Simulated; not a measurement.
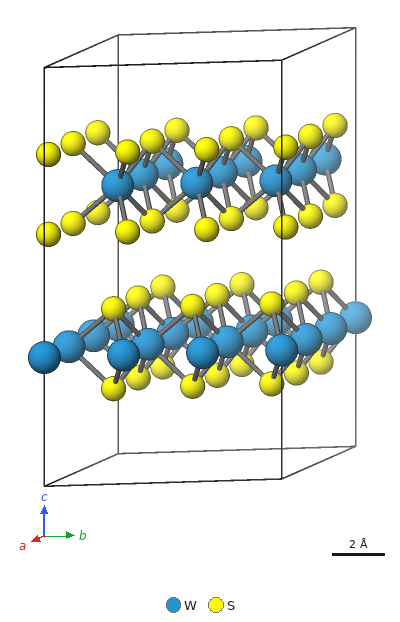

Figure 1. The input geometry (ball-and-stick view of the 3 × 3 repeat of the cell, with the vacuum cut short, seen slightly off an axis). An atom can appear more than once, as a periodic image. Near neighbours in the periodic cell (some may lie outside the picture): W has 6 S at 2.41 Å; S has 3 W at 2.41 Å.

**Run report: WS₂, geometry relaxation (part 1 of 3)**

- system: WS₂ (slab, 6 atoms in the cell)
- method: DFT PBE+D3(BJ), scalar-relativistic, plane waves, PAW, PAW set soft_1, no spin polarisation

The input holds or restrains some coordinates. Forces given for the steps count only the free coordinates.

### What the program printed
```
Engine: dft, x86_64-unknown-linux-gnu
Pseudopotentials: kind: paw
Pseudopotential: W, paw, valence charge 14, recommended cutoff 420 eV (normal), [file]
Pseudopotential: S, paw, valence charge 6, recommended cutoff 420 eV (normal), [file]
Functional definition: PBE
  parameter kappa = 0.804
  parameter beta = 0.06672455060314922
  exchange = pbe_x(kappa = kappa, mu = beta*pi^2/3)
  correlation = pbe_c(beta = beta)
Crystal: 6 atoms, lattice volume = 205.798 Å³
Basis set: ecut = 420 eV, 3979 PW (Γ), exchange–correlation on 48×48×320 points (8 copies of the dense FFT grid, shifted against one another)
Bands: 32, of which v1, the nominal top of the filled ones, is band 26 counted from 1 (25 counted from 0)
Symmetry: 1 space group operations
k-points: 41 of 81 (time reversal used)
Non-local potential: W, projectors of the file, l = 0: 3, l = 1: 2, l = 2: 2, l = 3: 1
Non-local potential: S, projectors of the file, l = 0: 2, l = 1: 2, l = 2: 1
PAW form: soft (Blöchl's): semilocal exchange-correlation on the pseudo side does not see the compensation charge
PAW one-centre angular grid: W, 590 points (default); XC on 64 Gauss nodes
PAW one-centre angular grid: S, 110 points (default); XC on 64 Gauss nodes
Initial density: superposition of atomic densities (neutral atoms: chi_scale 0, normalization atom)
Initial wavefunctions: pseudopotential atomic-orbital guess
Functional: x = pbe(κ = 0.804, μ = 0.2195149727645171), c = pbe(β = 0.06672455060314922)
SCF iter   1: F=—  HF=-24387.996911 eV  |F-HF|=—  |Δ(HF+E_count)|=         —  Δρ=3.41e-2  dr2=2.71e0  ethr=3.10e-3  p=0.000 e·Å  D=3.32e-7 V/Å  ΔV_dip=-0.00 eV  dr2_dipole=1.55e-8  V_vac-E_F(+/−)=5.63/5.63 eV  ⟨swp⟩=9.8  Hψ=7822  notcnv=0
efield: sawtooth ramp at fractional position 0.8689 (placed from the atoms, in the widest stretch of the axis that holds none; the zero of the levels goes with the place), width 0.0400; the density the first Hamiltonian is built on has a dipole p = 0.000 e·Å; the dipole correction subtracts the counter field D = 3.32e-7 V/Å, which shifts the + side's vacuum level by -0.00 eV against the − side's; the planar-averaged density in the ramp window peaks in size at 4.8e-7 e/Å³
preconditioner: auto → none  [insulator: Δε(μ)=1.552 eV  Ē_g=8.731 eV  σ=0.050 eV  W_gap=1.00  n_scr=16 (ndim 8)  ℏωp=15.5 eV  f_vac=0.457  D(μ)=0.00/eV (n_scr^D=0)  ε∞_Penn≈4.2]
SCF iter   2: F=—  HF=-24387.265871 eV  |F-HF|=—  |Δ(HF+E_count)|=   7.31e-1  Δρ=1.51e-2  dr2=5.61e-1  ethr=3.10e-3  p=-0.000 e·Å  D=-8.23e-5 V/Å  ΔV_dip=0.00 eV  dr2_dipole=6.05e-7  V_vac-E_F(+/−)=4.85/4.85 eV  ⟨swp⟩=3.9  Hψ=3629  notcnv=0  defer=60
SCF iter   3: F=—  HF=-24387.329284 eV  |F-HF|=—  |Δ(HF+E_count)|=   6.34e-2  Δρ=1.28e-2  dr2=9.91e-1  ethr=1.08e-3  p=0.000 e·Å  D=3.61e-4 V/Å  ΔV_dip=-0.01 eV  dr2_dipole=9.86e-6  V_vac-E_F(+/−)=4.32/4.33 eV  ⟨swp⟩=4.2  Hψ=2906  notcnv=0  defer=62
SCF iter   4: F=—  HF=-24387.182066 eV  |F-HF|=—  |Δ(HF+E_count)|=   1.47e-1  Δρ=5.62e-3  dr2=7.71e-2  ethr=1.08e-3  p=-0.000 e·Å  D=-4.28e-4 V/Å  ΔV_dip=0.01 eV  dr2_dipole=1.11e-5  V_vac-E_F(+/−)=4.59/4.58 eV  ⟨swp⟩=3.4  Hψ=2405  notcnv=0  defer=62
SCF iter   5: F=—  HF=-24387.231191 eV  |F-HF|=—  |Δ(HF+E_count)|=   4.91e-2  Δρ=4.89e-3  dr2=6.05e-1  ethr=1.48e-4  p=0.002 e·Å  D=1.71e-3 V/Å  ΔV_dip=-0.04 eV  dr2_dipole=1.92e-4  V_vac-E_F(+/−)=5.02/5.06 eV  ⟨swp⟩=5.4  Hψ=3169  notcnv=0  defer=69  recentre
SCF iter   6: F=—  HF=-24387.173895 eV  |F-HF|=—  |Δ(HF+E_count)|=   5.73e-2  Δρ=7.37e-4  dr2=6.88e-4  ethr=1.48e-4  p=-0.000 e·Å  D=-6.57e-5 V/Å  ΔV_dip=0.00 eV  dr2_dipole=4.06e-7  V_vac-E_F(+/−)=4.60/4.60 eV  ⟨swp⟩=3.8  Hψ=2354  notcnv=0  defer=62
SCF iter   7: F=—  HF=-24387.174063 eV  |F-HF|=—  |Δ(HF+E_count)|=   1.67e-4  Δρ=2.38e-4  dr2=4.03e-4  ethr=1.32e-6  p=0.001 e·Å  D=7.44e-4 V/Å  ΔV_dip=-0.02 eV  dr2_dipole=3.02e-5  V_vac-E_F(+/−)=4.57/4.58 eV  ⟨swp⟩=3.5  Hψ=3009  notcnv=0  defer=62
SCF iter   8: F=—  HF=-24387.174090 eV  |F-HF|=—  |Δ(HF+E_count)|=   2.76e-5  Δρ=1.99e-4  dr2=6.85e-4  ethr=7.75e-7  p=-0.003 e·Å  D=-2.43e-3 V/Å  ΔV_dip=0.06 eV  dr2_dipole=3.96e-4  V_vac-E_F(+/−)=4.62/4.56 eV  ⟨swp⟩=2.1  Hψ=1882  notcnv=0  defer=62  recentre
SCF iter   9: F=—  HF=-24387.173993 eV  |F-HF|=—  |Δ(HF+E_count)|=   9.73e-5  Δρ=8.07e-5  dr2=1.36e-5  ethr=7.75e-7  p=0.000 e·Å  D=1.94e-4 V/Å  ΔV_dip=-0.00 eV  dr2_dipole=2.15e-6  V_vac-E_F(+/−)=4.59/4.59 eV  ⟨swp⟩=2.0  Hψ=1734  notcnv=0  defer=62
SCF iter  10: F=—  HF=-24387.173915 eV  |F-HF|=—  |Δ(HF+E_count)|=   7.75e-5  Δρ=3.05e-5  dr2=2.10e-6  ethr=2.61e-8  p=0.000 e·Å  D=1.30e-5 V/Å  ΔV_dip=-0.00 eV  dr2_dipole=1.58e-12  V_vac-E_F(+/−)=4.59/4.59 eV  ⟨swp⟩=2.5  Hψ=2456  notcnv=0  defer=62
SCF iter  11: F=—  HF=-24387.173916 eV  |F-HF|=—  |Δ(HF+E_count)|=   3.10e-7  Δρ=1.90e-5  dr2=2.71e-6  ethr=4.04e-9  p=0.000 e·Å  D=1.18e-7 V/Å  ΔV_dip=-0.00 eV  dr2_dipole=2.16e-9  V_vac-E_F(+/−)=4.59/4.59 eV  ⟨swp⟩=2.6  Hψ=2522  notcnv=0  defer=62
SCF iter  12: F=-24387.173915 eV  HF=-24387.173915 eV  |F-HF|=3.65e-8  |Δ(HF+E_count)|=   3.94e-7  Δρ=6.68e-6  dr2=8.42e-8  ethr=4.33e-10  p=-0.000 e·Å  D=-1.37e-6 V/Å  ΔV_dip=0.00 eV  dr2_dipole=6.14e-12  V_vac-E_F(+/−)=4.59/4.59 eV  ⟨swp⟩=14.2  Hψ=7525  notcnv=0
SCF 1 converged in 12 iterations: F = -24387.173915 eV  dr2 = 8.42e-8
  greatest PAW one-centre occupation: 0.999 electrons in one spin orbital (limit 2), on the W atom at site 0 (counted from 0), in its partial waves of l = 0
relax step   1: F+E_penalty+E_count = -24387.17391521 eV  Δ(F+E_penalty+E_count) = +0.000e0 eV  max|allowed force component| = 6.316e-2 eV/Å  Δτ_max = 0.0000 Å  (12 SCF iters, dr2 threshold 2.25e-7 eV, accepted)
Initial density: handed on by an earlier stage of this run
Initial wavefunctions: those handed on with the density
iter 1 solved again at ethr=3.29e-4 eV; its pass at ethr=3.10e-3 eV (dr2=1.71e-1 eV) is discarded
SCF iter   1: F=—  HF=-24387.203035 eV  |F-HF|=—  |Δ(HF+E_count)|=         —  Δρ=1.06e-2  dr2=1.75e-1  ethr=3.29e-4  p=-0.000 e·Å  D=-1.61e-6 V/Å  ΔV_dip=0.00 eV  dr2_dipole=8.42e-3  V_vac-E_F(+/−)=4.57/4.57 eV  ⟨swp⟩=1.5  Hψ=6505  notcnv=0  defer=57
efield: sawtooth ramp at fractional position 0.8689 (handed on by an earlier solve), width 0.0400; the density the first Hamiltonian is built on has a dipole p = -0.000 e·Å; the dipole correction subtracts the counter field D = -1.61e-6 V/Å, which shifts the + side's vacuum level by +0.00 eV against the − side's; the planar-averaged density in the ramp window peaks in size at 3.4e-7 e/Å³
preconditioner: auto → none  [insulator: Δε(μ)=1.489 eV  Ē_g=8.413 eV  σ=0.050 eV  W_gap=1.00  n_scr=16 (ndim 8)  ℏωp=15.5 eV  f_vac=0.473  D(μ)=0.00/eV (n_scr^D=0)  ε∞_Penn≈4.4]
SCF iter   2: F=—  HF=-24387.294956 eV  |F-HF|=—  |Δ(HF+E_count)|=   9.19e-2  Δρ=6.78e-3  dr2=1.01e0  ethr=3.29e-4  p=0.069 e·Å  D=6.08e-2 V/Å  ΔV_dip=-1.45 eV  dr2_dipole=2.32e-1  V_vac-E_F(+/−)=3.53/4.98 eV  ⟨swp⟩=4.6  Hψ=4082  notcnv=0  defer=56  recentre
SCF iter   3: F=—  HF=-24387.200163 eV  |F-HF|=—  |Δ(HF+E_count)|=   9.48e-2  Δρ=8.09e-3  dr2=1.86e-1  ethr=3.29e-4  p=-0.016 e·Å  D=-1.42e-2 V/Å  ΔV_dip=0.34 eV  dr2_dipole=2.86e-2  V_vac-E_F(+/−)=4.82/4.48 eV  ⟨swp⟩=4.3  Hψ=3968  notcnv=0  defer=58
SCF iter   4: F=—  HF=-24387.181052 eV  |F-HF|=—  |Δ(HF+E_count)|=   1.91e-2  Δρ=4.88e-3  dr2=2.29e-2  ethr=3.29e-4  p=0.006 e·Å  D=5.72e-3 V/Å  ΔV_dip=-0.14 eV  dr2_dipole=1.87e-4  V_vac-E_F(+/−)=4.47/4.61 eV  ⟨swp⟩=3.4  Hψ=2400  notcnv=0  defer=59
SCF iter   5: F=—  HF=-24387.180310 eV  |F-HF|=—  |Δ(HF+E_count)|=   7.42e-4  Δρ=1.29e-3  dr2=3.27e-3  ethr=4.40e-5  p=-0.004 e·Å  D=-3.53e-3 V/Å  ΔV_dip=0.08 eV  dr2_dipole=5.53e-4  V_vac-E_F(+/−)=4.59/4.51 eV  ⟨swp⟩=2.9  Hψ=2572  notcnv=0  defer=60
SCF iter   6: F=—  HF=-24387.179902 eV  |F-HF|=—  |Δ(HF+E_count)|=   4.08e-4  Δρ=6.60e-4  dr2=8.42e-4  ethr=6.29e-6  p=0.002 e·Å  D=1.49e-3 V/Å  ΔV_dip=-0.04 eV  dr2_dipole=1.69e-4  V_vac-E_F(+/−)=4.56/4.59 eV  ⟨swp⟩=2.9  Hψ=2447  notcnv=0  defer=57
SCF iter   7: F=—  HF=-24387.179841 eV  |F-HF|=—  |Δ(HF+E_count)|=   6.09e-5  Δρ=2.40e-4  dr2=9.91e-5  ethr=1.62e-6  p=0.001 e·Å  D=4.48e-4 V/Å  ΔV_dip=-0.01 eV  dr2_dipole=6.26e-6  V_vac-E_F(+/−)=4.56/4.57 eV  ⟨swp⟩=2.4  Hψ=1996  notcnv=0  defer=57
SCF iter   8: F=—  HF=-24387.179735 eV  |F-HF|=—  |Δ(HF+E_count)|=   1.06e-4  Δρ=1.18e-4  dr2=1.91e-5  ethr=1.91e-7  p=-0.000 e·Å  D=-1.95e-5 V/Å  ΔV_dip=0.00 eV  dr2_dipole=3.49e-8  V_vac-E_F(+/−)=4.57/4.56 eV  ⟨swp⟩=2.2  Hψ=1908  notcnv=0  defer=57
SCF iter   9: F=—  HF=-24387.179732 eV  |F-HF|=—  |Δ(HF+E_count)|=   2.89e-6  Δρ=2.51e-5  dr2=1.02e-6  ethr=3.66e-8  p=-0.000 e·Å  D=-1.80e-5 V/Å  ΔV_dip=0.00 eV  dr2_dipole=3.77e-8  V_vac-E_F(+/−)=4.56/4.56 eV  ⟨swp⟩=2.0  Hψ=1944  notcnv=0  defer=57
SCF iter  10: F=—  HF=-24387.179732 eV  |F-HF|=—  |Δ(HF+E_count)|=   6.45e-8  Δρ=1.13e-5  dr2=5.18e-7  ethr=4.79e-10  p=-0.000 e·Å  D=-1.84e-5 V/Å  ΔV_dip=0.00 eV  dr2_dipole=1.13e-9  V_vac-E_F(+/−)=4.56/4.56 eV  ⟨swp⟩=14.5  Hψ=7380  notcnv=0
SCF iter  11: F=-24387.179732 eV  HF=-24387.179732 eV  |F-HF|=3.77e-8  |Δ(HF+E_count)|=   4.59e-8  Δρ=6.42e-6  dr2=7.51e-8  ethr=4.79e-10  p=-0.000 e·Å  D=-2.05e-5 V/Å  ΔV_dip=0.00 eV  dr2_dipole=3.88e-10  V_vac-E_F(+/−)=4.56/4.56 eV  ⟨swp⟩=3.9  Hψ=5358  notcnv=0
SCF 2 converged in 11 iterations: F = -24387.179732 eV  dr2 = 7.51e-8
  greatest PAW one-centre occupation: 0.999 electrons in one spin orbital (limit 2), on the W atom at site 3 (counted from 0), in its partial waves of l = 0
relax step   2: F+E_penalty+E_count = -24387.17973177 eV  Δ(F+E_penalty+E_count) = -5.817e-3 eV  max|allowed force component| = 1.080e-1 eV/Å  Δτ_max = 0.1950 Å  (11 SCF iters, dr2 threshold 2.49e-7 eV, accepted)
SCF iter   1: F=—  HF=-24387.181171 eV  |F-HF|=—  |Δ(HF+E_count)|=         —  Δρ=1.66e-3  dr2=4.23e-3  ethr=7.80e-5  p=-0.000 e·Å  D=-2.03e-5 V/Å  ΔV_dip=0.00 eV  dr2_dipole=1.72e-4  V_vac-E_F(+/−)=4.56/4.56 eV  ⟨swp⟩=3.6  Hψ=3674  notcnv=0  defer=61
efield: sawtooth ramp at fractional position 0.8689 (handed on by an earlier solve), width 0.0400; the density the first Hamiltonian is built on has a dipole p = -0.000 e·Å; the dipole correction subtracts the counter field D = -2.03e-5 V/Å, which shifts the + side's vacuum level by +0.00 eV against the − side's; the planar-averaged density in the ramp window peaks in size at 6.3e-7 e/Å³
preconditioner: auto → none  [insulator: Δε(μ)=1.506 eV  Ē_g=8.414 eV  σ=0.050 eV  W_gap=1.00  n_scr=16 (ndim 8)  ℏωp=15.5 eV  f_vac=0.471  D(μ)=0.00/eV (n_scr^D=0)  ε∞_Penn≈4.4]
SCF iter   2: F=—  HF=-24387.183272 eV  |F-HF|=—  |Δ(HF+E_count)|=   2.10e-3  Δρ=1.05e-3  dr2=2.48e-2  ethr=8.14e-6  p=-0.010 e·Å  D=-8.71e-3 V/Å  ΔV_dip=0.21 eV  dr2_dipole=4.45e-3  V_vac-E_F(+/−)=4.74/4.53 eV  ⟨swp⟩=2.4  Hψ=2293  notcnv=0  defer=60  recentre
SCF iter   3: F=—  HF=-24387.181069 eV  |F-HF|=—  |Δ(HF+E_count)|=   2.20e-3  Δρ=1.27e-3  dr2=4.69e-3  ethr=8.14e-6  p=0.002 e·Å  D=1.89e-3 V/Å  ΔV_dip=-0.05 eV  dr2_dipole=5.71e-4  V_vac-E_F(+/−)=4.53/4.57 eV  ⟨swp⟩=2.9  Hψ=2343  notcnv=0  defer=59
SCF iter   4: F=—  HF=-24387.180610 eV  |F-HF|=—  |Δ(HF+E_count)|=   4.59e-4  Δρ=7.56e-4  dr2=5.31e-4  ethr=8.14e-6  p=-0.001 e·Å  D=-9.08e-4 V/Å  ΔV_dip=0.02 eV  dr2_dipole=6.80e-6  V_vac-E_F(+/−)=4.58/4.56 eV  ⟨swp⟩=2.0  Hψ=1497  notcnv=0  defer=58
SCF iter   5: F=—  HF=-24387.180523 eV  |F-HF|=—  |Δ(HF+E_count)|=   8.75e-5  Δρ=1.98e-4  dr2=7.25e-5  ethr=1.02e-6  p=0.001 e·Å  D=5.43e-4 V/Å  ΔV_dip=-0.01 eV  dr2_dipole=1.66e-5  V_vac-E_F(+/−)=4.56/4.57 eV  ⟨swp⟩=2.0  Hψ=2292  notcnv=0  defer=58
SCF iter   6: F=—  HF=-24387.180515 eV  |F-HF|=—  |Δ(HF+E_count)|=   7.86e-6  Δρ=1.34e-4  dr2=3.32e-5  ethr=1.39e-7  p=-0.000 e·Å  D=-2.17e-4 V/Å  ΔV_dip=0.01 eV  dr2_dipole=4.19e-6  V_vac-E_F(+/−)=4.56/4.56 eV  ⟨swp⟩=2.5  Hψ=2042  notcnv=0  defer=58
SCF iter   7: F=—  HF=-24387.180512 eV  |F-HF|=—  |Δ(HF+E_count)|=   2.96e-6  Δρ=4.50e-5  dr2=2.42e-6  ethr=6.38e-8  p=-0.000 e·Å  D=-1.26e-4 V/Å  ΔV_dip=0.00 eV  dr2_dipole=5.12e-7  V_vac-E_F(+/−)=4.57/4.56 eV  ⟨swp⟩=2.2  Hψ=2138  notcnv=0  defer=58
SCF iter   8: F=-24387.180512 eV  HF=-24387.180512 eV  |F-HF|=1.55e-7  |Δ(HF+E_count)|=   9.28e-8  Δρ=1.77e-5  dr2=4.10e-7  ethr=1.40e-9  p=-0.000 e·Å  D=-3.33e-5 V/Å  ΔV_dip=0.00 eV  dr2_dipole=1.72e-8  V_vac-E_F(+/−)=4.56/4.56 eV  ⟨swp⟩=13.2  Hψ=6577  notcnv=0
SCF 3 converged in 8 iterations: F = -24387.180512 eV  dr2 = 4.10e-7
relax step   3: F+E_penalty+E_count = -24387.18051201 eV  Δ(F+E_penalty+E_count) = -7.802e-4 eV  max|allowed force component| = 1.089e-2 eV/Å  Δτ_max = 0.0309 Å  (8 SCF iters, dr2 threshold 7.29e-7 eV, accepted)
```

Cost: a run of the PBE+D3(BJ) relaxation behind this (6 atoms in its input) took 1.8 min on one thread of AMD EPYC 7R32 (Zen 2), with a peak memory of 0.58 GiB. The command was `dft run input.yaml --threads 1 --pin off --max-ram 3072MiB --backend cpu --events-out ev --progress --plain --runs-dir out`. The host was shared, so the time is rough. The program was a development build.
